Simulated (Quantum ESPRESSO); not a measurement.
# Band gap under strain: 1T-CaF₂ monolayer

Runs of 1T-CaF₂ monolayer, by vdW-DF-cx in Quantum ESPRESSO; each point is a run of its own.

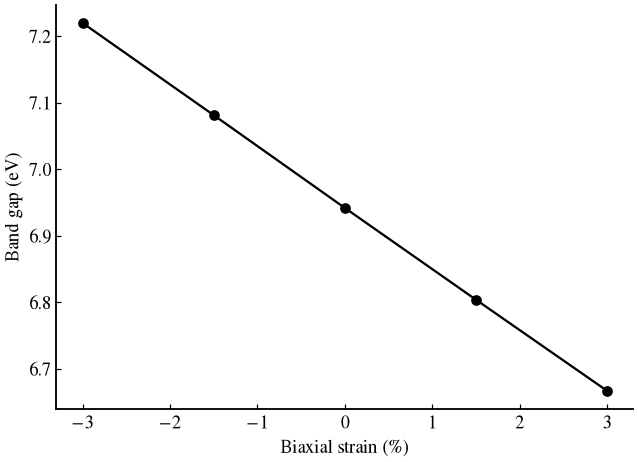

The gap is 6.94 eV in the starting cell, from which the strain counts, 7.22 eV at −3 % and 6.67 eV at +3 %. Among these cells the one at −1.5 % has the lowest energy, so the starting cell isn't quite the equilibrium of this functional. The gaps are taken between the mesh's k-points, so a finer mesh can make them a little smaller.

Unless a measurement is named, the values are calculated.

The run (Quantum ESPRESSO, whole script of 5 runs, vdW-DF-cx, CaF2, k-mesh 12×12×1, cutoff 40 Ry) took 7.3 min on 2 MPI ranks of Intel Xeon Platinum 8375C at 2.90GHz (Ice Lake), shared host.

[This study's Quantum ESPRESSO runs used version 7.5.]
